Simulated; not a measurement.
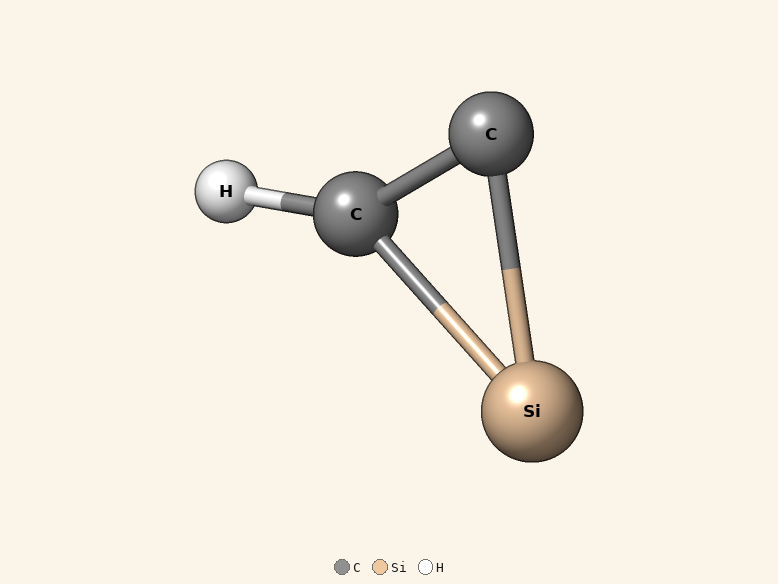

A ball-and-stick model of a molecule. Every bond is drawn as one stick, whatever its order.

State: neutral, doublet. The computed structure is the end point of a PBE0-D4/def2-TZVP optimisation. No frequency run is at hand to confirm it as a minimum.

> Which formula does it have?

C₂HSi, 4 atoms: 2 carbon, 1 hydrogen and 1 silicon.

> How many bonds of each kind are drawn?

2 C–Si, 1 C–C, 1 C–H. Sticks follow a distance rule.

> How many atoms are distinct by symmetry?

4: 1 C, 1 Si, 1 C, 1 H.

More results for the same structure follow; atom numbers are the same in all pictures, views and colours differ.

**Shape**

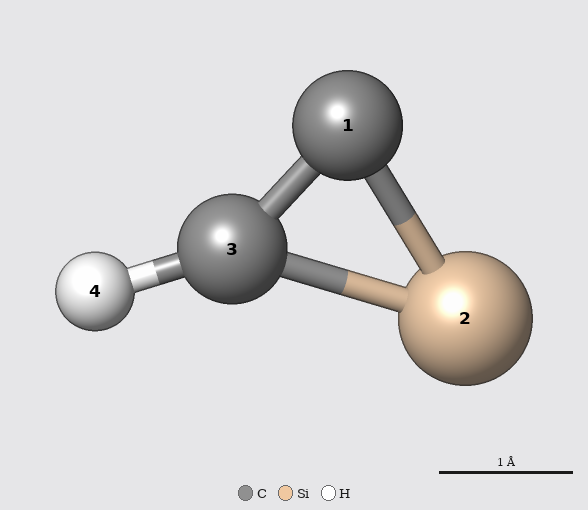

No frequency run is at hand to confirm it as a minimum.

> Which bond is the longest?

Si2–C3, 1.882 Å.

**Electronic properties**

No frequency run is at hand to confirm it as a minimum. Properties computed with UHF-CCSD(T), frozen core/def2-TZVPP.

> Estimate the T1 diagnostic.

0.025.

> Estimate the ⟨S²⟩ of the determinant.

0.788.

**Dipole moment**

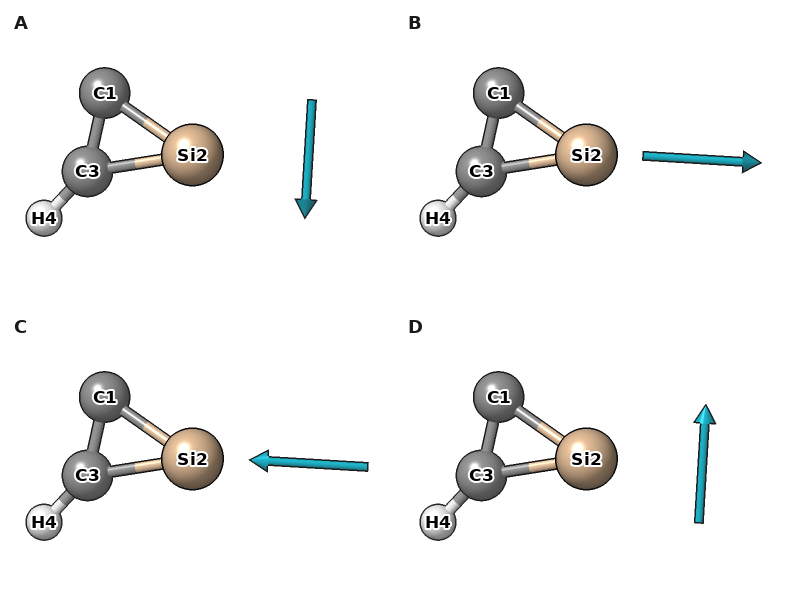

The same molecule four times, each with an arrow. No frequency run is at hand to confirm it as a minimum. Properties computed with UKS PBE0-D4/def2-TZVP.

> Which arrow points along the dipole moment, from the negative to the positive end?

A. The dipole moment is 1.64 D; it points from the side of C1 to the side of H4 (the outermost atoms at the two ends).

**Charges**

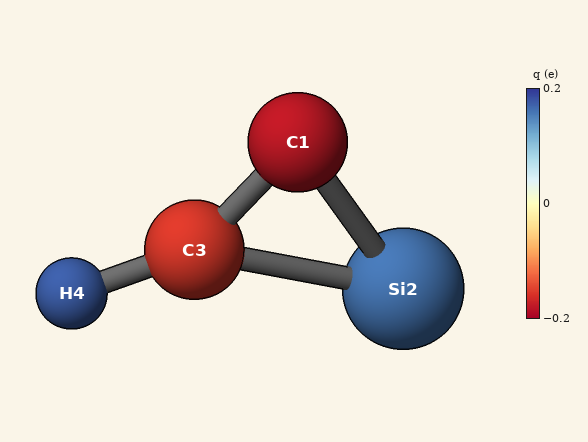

Atoms are coloured by their Mulliken charges. No frequency run is at hand to confirm it as a minimum. Method: UKS PBE0-D4/def2-TZVP.

> Which atom carries the highest charge (most positive or least negative)?

H4 (0.17 e).

> And the lowest?

C1 (−0.18 e).

Give the Mulliken charges atom by atom.

| atom | value (e) |
| --- | --- |
| C1 | −0.18 |
| Si2 | 0.16 |
| C3 | −0.15 |
| H4 | 0.17 |

Mulliken values depend strongly on the basis set and can even reverse the polarity of a bond.

Wall-clock times with 4 atoms in the input: CCSD(T)/def2-TZVPP, 5.5 s; PBE0-D4/def2-TZVP, 11 s. They ran on 2 threads of Arm Neoverse V2. Launch command: `dft run in.yaml --threads 2 --pin off --events-out ev --progress --plain --max-ram 4352MiB`. The times give a sense of scale, and aren't a controlled comparison. The hosts were shared, and the program was a development build.
